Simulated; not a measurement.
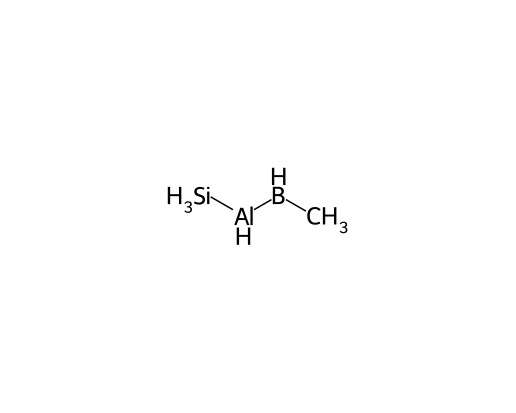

Structural formula above. Computed geometry: PBE-D4/def2-SVP optimisation. No frequency run is at hand to confirm it as a minimum.

What does the molecule look like in three dimensions?

Formula CH8AlBSi. Its SMILES string is `C[BH][AlH][SiH3]`. Among its groups: Si–H bond, B–H bond. The point group is C1. Coordination: 1 C tetrahedral; 1 B trigonal planar; 1 Al trigonal planar; 1 Si tetrahedral.

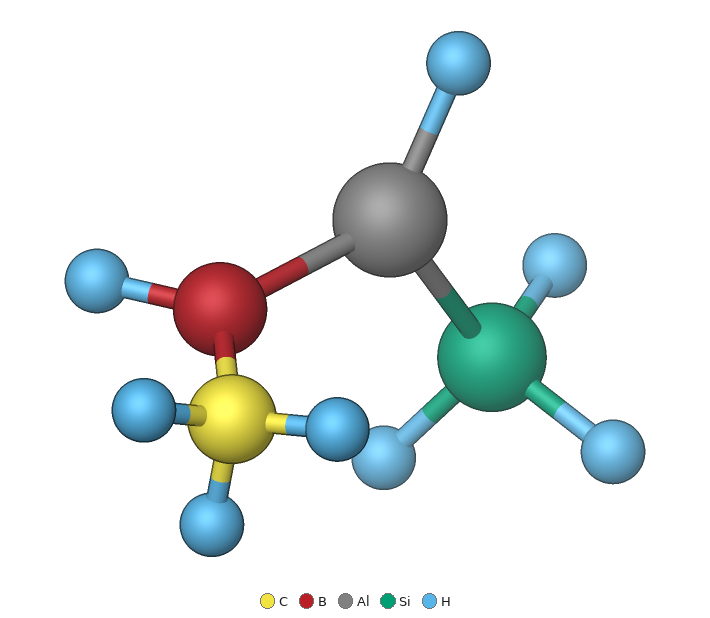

Time and hardware: the calculation behind this (12 atoms in its input) took 94 s of wall time on 2 threads of AMD EPYC 7571. The host was shared with other jobs. The program was a development build.
